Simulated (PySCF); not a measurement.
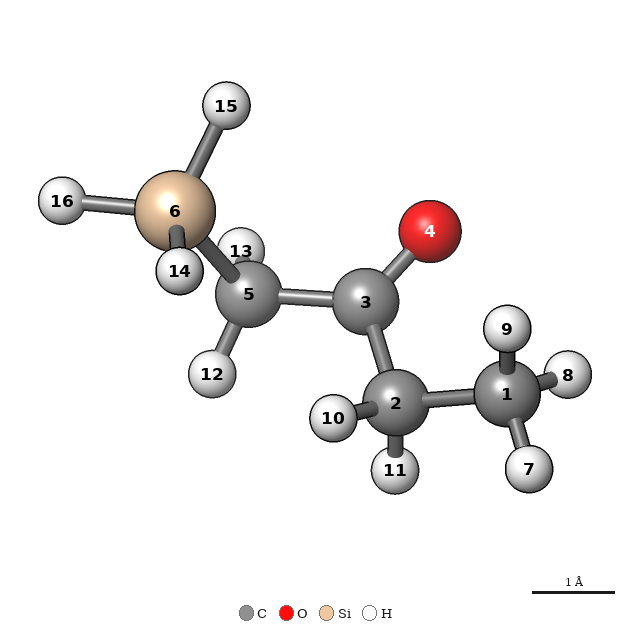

Numbered structure. The computed structure is the end point of a GFN2-xTB optimisation. No frequency run is at hand to confirm it as a minimum.

Give the bond lengths.

```csv
bond,length (Å),order
C1–C2,1.523,single
C1–H7,1.087,single
C1–H8,1.087,single
C1–H9,1.087,single
C2–C3,1.517,single
C2–H10,1.092,single
C2–H11,1.094,single
C3–O4,1.208,double
C3–C5,1.491,single
C5–Si6,1.916,single
C5–H12,1.088,single
C5–H13,1.089,single
Si6–H14,1.466,single
Si6–H15,1.458,single
Si6–H16,1.464,single
```

Cost: the TDDFT CAM-B3LYP/def2-SVPD run behind this (16 atoms in its input) took 70 s of wall time on one thread of Intel Xeon at 2.7 GHz, with a peak memory of 0.94 GiB. The host was shared with other jobs.
